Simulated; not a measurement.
# Infrared lines of LaSb

LaSb in the cubic space group F4̄3m, a = 7.282 Å. The modes were computed with PBE by linear response (a plane-wave cutoff of 420 eV and 6 × 6 × 6 k-points), at the computed lattice constants. Each line is drawn with a width of 12 cm⁻¹, chosen for the plot; the lines are those of transverse modes, and the longitudinal ones of polar modes lie higher.

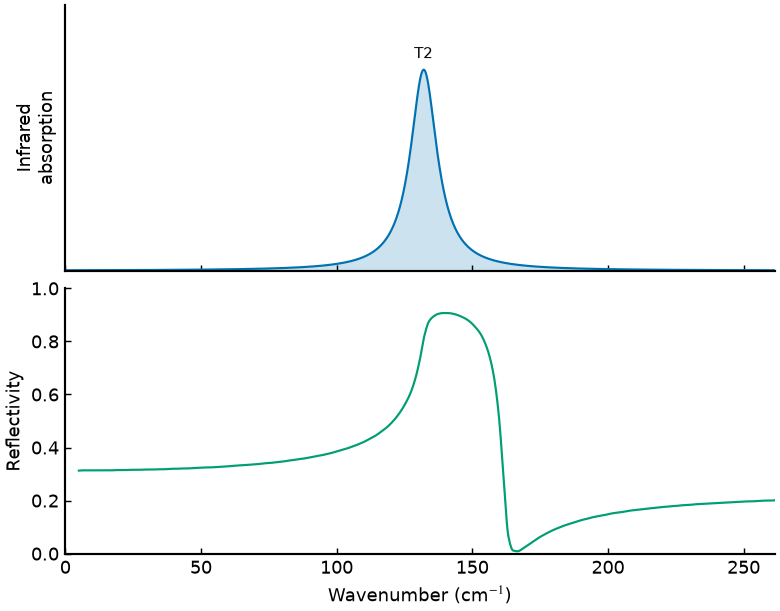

With two atoms in the primitive cell there are 3 optical modes. The two transverse ones lie at 132.1 cm⁻¹; the longitudinal one is lifted by its electric field. The vibrations raise the dielectric constant from 8.34 (electrons alone) to 12.55. By the Lyddane–Sachs–Teller relation the longitudinal partner of the single infrared mode then lies at 162 cm⁻¹. More than 80 % of the light is reflected from about 130 to 155 cm⁻¹: the reststrahlen band. The reflectivity treats each mode as an oscillator whose damping is assumed to be 2 % of its frequency.

The structure was drawn up for calculations; no measured crystal of this kind stands behind it.

The run (DFPT phonons, PBE, LaSb, 2 atoms, k-mesh 6×6×6, cutoff 420 eV) took 40 s on 2 threads of Arm Neoverse V2, shared host.
